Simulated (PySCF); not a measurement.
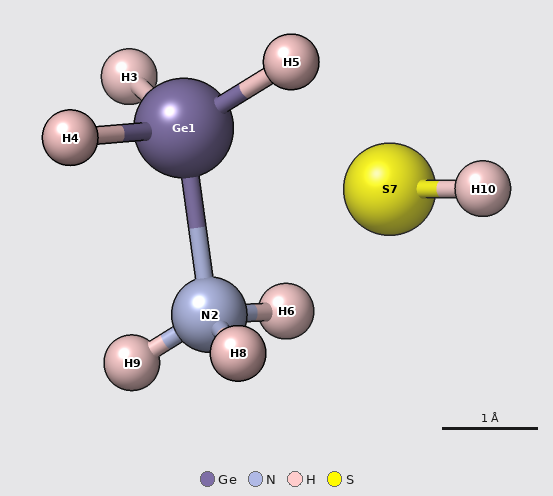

The input geometry (ball-and-stick view, seen at a tilt; atoms are numbered from 1 in the order of the input). Sticks mark near contacts.

Frequency calculation, with input and output: GeNH$_{7}$S

- system: GeNH$_{7}$S
- method: RKS PBE0-D4/def2-TZVP, density fitting (PySCF 2.14.0)

The geometry is a transition state. The reaction was set up to form Ge1–S7 and N2–H6 and to break Ge1–N2 and H6–S7 (atoms counted from 1 in the order of the input); sticks are drawn by distance alone. The geometry comes from this level: PBE0-D4/def2-TZVP.

### Input file
```python
import json, numpy as np
from pyscf import gto, scf, dft, mp, cc
EV, BOHR = 27.211386245988, 0.529177210903
mol = gto.M(atom="""
Ge -1.009633 0.454524 -0.117280
N 0.199257 -0.922121 0.644606
H -1.465134 0.069399 -1.517173
H -2.193986 0.114831 0.850045
H -0.560857 1.866812 0.231096
H 1.026989 -0.735337 -0.039718
S 1.548748 0.441745 -1.525521
H 0.456121 -0.738757 1.610293
H -0.167231 -1.867816 0.577573
H 2.165826 1.316821 -0.714021
""", basis="def2-tzvp", charge=0, spin=0, max_memory=8670, verbose=0)
def mean_field(mol, dm=None):
    mf = dft.RKS(mol, xc="pbe0").density_fit()
    mf.conv_tol = 1e-9; mf.grids.level = 4
    mf.kernel(dm0=dm)
    if not mf.converged: mf = mf.newton().run(mf.mo_coeff, mf.mo_occ)
    assert mf.converged
    return mf
def d4(mol):
    from pyscf.dispersion.dftd4 import DFTD4Dispersion
    real = gto.M(atom=[(mol.atom_pure_symbol(i), mol.atom_coord(i)) for i in range(10)], unit='B', charge=mol.charge, spin=None, basis='def2-svp', verbose=0)
    r = DFTD4Dispersion(real, xc="pbe0", atm=True).get_dispersion(grad=True); return r["energy"], r["gradient"]
def energy_and_gradient(mol, dm=None):
    mf = mean_field(mol, dm); e, g = d4(mol)
    return mf, (mf.e_tot + e) * EV, (mf.nuc_grad_method().kernel()[:10] + g) * EV / BOHR
out = {}
from pyscf.hessian import thermo
mf = mean_field(mol); n = mol.natm; h = mf.Hessian().kernel(); x0 = mol.atom_coords()
for i in range(n):
    for a in range(3):
        g = []
        for s in (1, -1):
            x = x0.copy(); x[i, a] += s * 0.005; g.append(d4(mol.set_geom_(x, unit='B', inplace=False))[1])
        h[i, :, a, :] += (g[0] - g[1]) / 0.01
for i in range(n): h[i, i] -= h[i].sum(0)  # translational sum rule: the analytic Hessian lacks the grid's response
w = thermo.harmonic_analysis(mol, h, imaginary_freq=False)['freq_wavenumber']; r = w[w > 0] * 1.239842e-4; T = [298.15, 498.15, 698.15, 898.15]
print("Vibrations: " + " ".join(f"{a:.2f}" for a in w) + f" cm⁻¹, zero-point energy {r.sum() / 2:.6f} eV")
A = [r.sum() / 2 + 8.617333e-5 * t * np.log(1 - np.exp(-r / 8.617333e-5 / t)).sum() for t in T]
out.update(energy=(mf.e_tot + d4(mol)[0]) * EV, converged=True, hessian=(h.transpose(0, 2, 1, 3).reshape(3 * n, -1) * EV / BOHR**2).round(5).tolist(), temperatures=T, free_energy=A)
out['s2'] = mf.spin_square()[0]; out['nelec'] = mol.nelec
print(f"Total energy {out['energy']:.6f} eV, <S^2> {out['s2']:.4f}")
json.dump(out, open("out.json", "w"), default=float)
```

Command:
```bash
OMP_NUM_THREADS=4 python run.py
```

### The program's output
```
Vibrations: -124.63 167.36 265.82 323.82 333.11 415.93 433.81 537.31 554.77 774.11 819.52 835.14 925.80 928.69 1176.46 1560.97 1617.34 2022.94 2200.23 2235.78 2344.22 2702.87 3493.38 3589.93 cm⁻¹, zero-point energy 1.875839 eV
Total energy -68945.508255 eV, <S^2> 0.0000
```

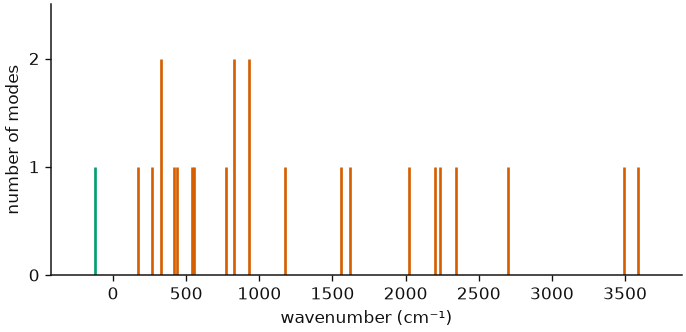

Harmonic vibrational wavenumbers from the force constants; neighbouring modes closer than 17 cm⁻¹ are counted in one stick, and imaginary ones are drawn at negative wavenumbers. 24 modes from 125i to 3590 cm⁻¹, 1 imaginary beyond 8i (125i cm⁻¹): a first-order saddle point, if the geometry is stationary.

### Results in brief

```csv
quantity,value
outcome,converged
total energy,−68945.5083 eV
hardware,"4 threads of Intel Xeon @ 2.50GHz, 180 GiB of memory available, shared host"
wall time,7.2 min (CPU time 22 min)
peak memory,2.1 GiB
```
